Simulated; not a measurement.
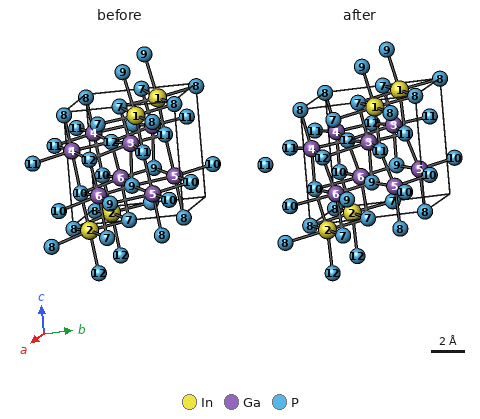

The structure of solid InGa₂P₃ (a generated structure, set up in P1) (coarse preliminary run) before (left) and after (right) a relaxation, at one scale.

A ball-and-stick model of the cell of the calculation, reduced to other axes, repeated 2 × 1 × 1 with one cell outlined, seen slightly off an axis. Lengths and directions refer to the drawn axes.

All numbers below come from DFT PBE, scalar-relativistic, plane waves, PAW. Settings: plane-wave cutoff 420 eV; k-point mesh 6 × 4 × 6; occupations gaussian; smearing width 0.2 eV; no spin polarisation; cell and atoms relaxed; force threshold 0.025 eV/Å; at most 60 steps.

**Describe what moved and what it gained.**

The run was cut off at its time limit before the relaxation converged, so the last structure is only a point on the way. The largest move relative to the cell is that of In1, 0.34 Å in a general direction near [−3 −1 1]. By element the largest moves are In 0.34 Å, Ga 0.26 Å, P 0.24 Å. The drawn cell changes as follows: a 3.823 → 3.847 Å (+0.6 %), b 7.469 → 7.669 Å (+2.7 %), c 8.061 → 8.232 Å (+2.1 %), β 78.2° → 77.5°, γ 89.9° → 95.0°; the volume changes by +4.4 %. Some distances before and after: In1–P7 3.012 → 2.575 Å, Ga4–P11 2.839 → 3.252 Å, In1–P7 (another image) 2.497 → 2.876 Å, Ga5–P9 2.950 → 3.316 Å. Bond angles that change, for instance: In1–P11–Ga5 177.8° → 163.5°, P7–In1–P9 80.4° → 92.1°, In1–P9–Ga6 97.7° → 86.0°. The space group stays P1 (No. 1). The energy falls by 128 meV per atom in 2 geometry steps. The largest force component goes from 2.5 to 0.23 eV/Å. The pressure goes from 5.80 to 0.26 GPa. The run took 9.3 min on 1 thread of Intel(R) Xeon(R) Processor @ 2.70GHz, on a shared host, peak memory 1 GiB.
